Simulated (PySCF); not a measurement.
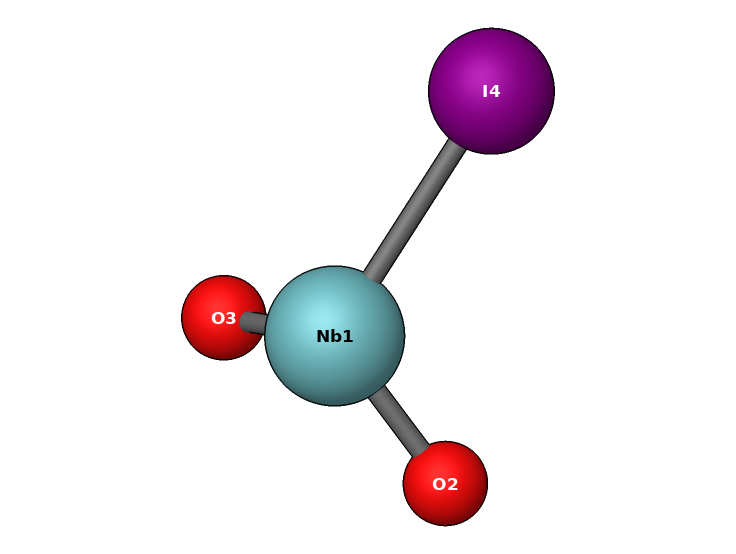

The questions are on atomic polar tensor charges. Charge 0, singlet. The computed structure is the end point of a PBE/def2-SVP with core potentials optimisation. Properties computed with RKS-based PBE, Nb def2-SVP with ECP28, O def2-SVP, I def2-SVP with ECP28; scalar-relativistic core potentials; density fitting (PySCF 2.14.0).

List the atomic polar tensor charges.

| atom | value (e) |
| --- | --- |
| Nb1 | 1.73 |
| O2 | −0.67 |
| O3 | −0.67 |
| I4 | −0.40 |

The search tried a few shapes and spins; others may lie lower.

The PySCF run behind this (4 atoms in its input) needed 25 s on 4 threads (processor not recorded).
